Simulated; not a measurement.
## Electronic structure of CH5NSZn (SMILES C[S][Zn][NH2]) in real space

Input

```
crystal:
  periodic: [false, false, false]
  atoms:
    - {symbol: C, position_ang: [0.525185, 1.621827, -1.162641]}
    - {symbol: S, position_ang: [1.429077, 0.055485, -0.922587]}
    - {symbol: Zn, position_ang: [0.147863, -1.021193, 0.432519]}
    - {symbol: N, position_ang: [-1.001908, -1.840823, 1.573421]}
    - {symbol: H, position_ang: [1.125756, 2.222220, -1.846171]}
    - {symbol: H, position_ang: [0.413094, 2.170803, -0.228880]}
    - {symbol: H, position_ang: [-0.452154, 1.458868, -1.614340]}
    - {symbol: H, position_ang: [-0.695134, -2.005852, 2.521070]}
    - {symbol: H, position_ang: [-1.491789, -2.661334, 1.247619]}
basis:
  gaussian: {orbitals: def2-TZVPP}
hamiltonian: {xc: pbe0, dispersion: d4}
output: {orbitals: {seedname: orbitals}}
```

Launched as:

```sh
dft run in.yaml --threads 4 --pin off --events-out ev --progress --plain --max-ram 10444MiB
```

Geometry: PBE0-D4/def2-TZVP.

These are results of RKS PBE0-D4/def2-TZVPP, not measurements.

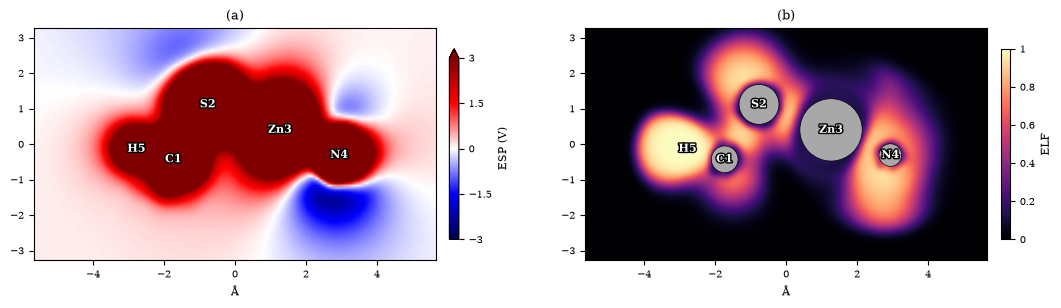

Figure 1. (a) electrostatic potential; (b) ELF on the plane of atoms S2, C1 and H5. Grey discs cover the atomic cores in the ELF map.

What does the map show?

Answer.
- Atoms in the plane: C, S, Zn, N and H.
- Zn–N (1.82 Å): the ELF peaks at about 0.85 in the valence shell of N, 0.6 Å from its nucleus, and is about 0.30 at the midpoint.
- C–S (1.82 Å): the ELF peaks at about 0.90 between the atoms; a shared electron pair.
- Zn–S (2.15 Å): the ELF peaks at about 0.85 in the valence shell of S, 0.9 Å from its nucleus, and is about 0.60 at the midpoint.
- C–H (1.09 Å): the ELF climbs to about 1 towards the hydrogen, as it does in any bond to H (a covalent bond by its length).
- The ELF also peaks beside N4 and S2, away from the bonds: lone-pair regions.
- In this plane, outside the dense part of the molecule, the potential is most negative (−2.3 V) near N4.

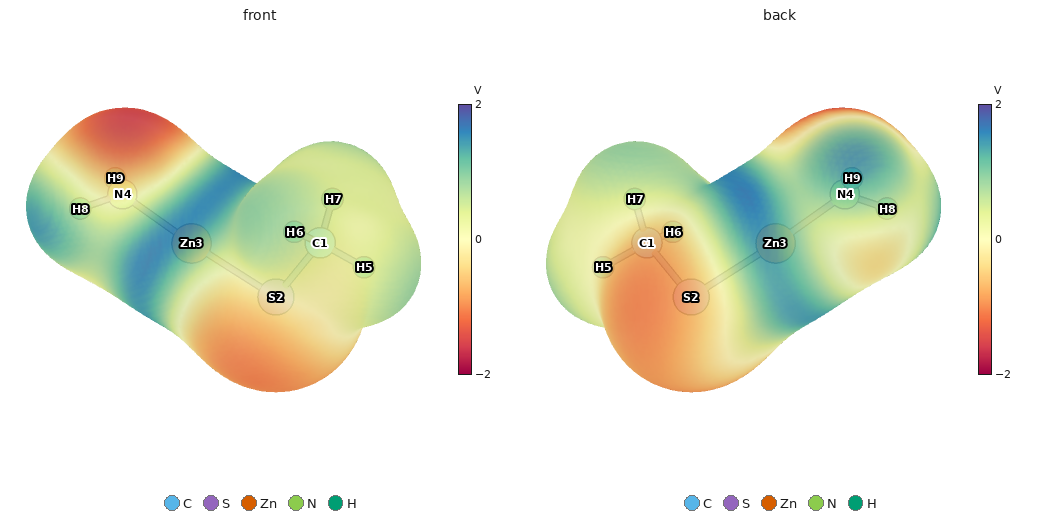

Figure 2. The electrostatic potential painted on the density surface at 0.002 e/bohr³, seen from the front and from behind; the colour scale runs from red (negative) to blue (positive).

Which sites attract a positive test charge, and which a negative one?

Answer. A positive charge is drawn to the negative regions and a negative charge to the positive ones. The most negative region (about −1.5 V) lies over N4, the most positive (about +1.6 V) over Zn3. N4 is a likely acceptor of a hydrogen bond.

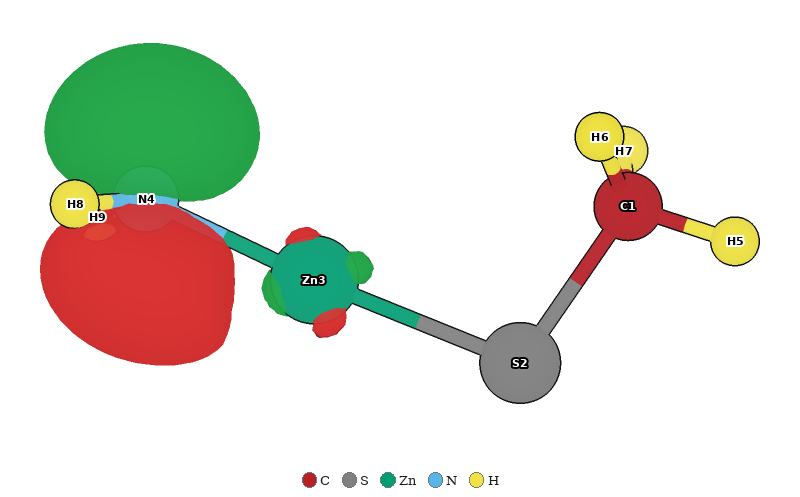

Figure 3. The HOMO−1 at ±0.15 Å⁻³ᐟ² (green and red are the two phases), seen across its widest extent.

What is the character of this orbital?

Answer. It lies mainly on N4 (about 70 %) and Zn3 (about 15 %); largely a lone pair of N4. Its energy is −6.99 eV.

Timing: a run of the PBE0-D4/def2-TZVPP single point behind this (9 atoms in its input) took 3.1 s of wall time on 4 threads of Arm Neoverse V1. The host was shared with other jobs. The program was a development build.
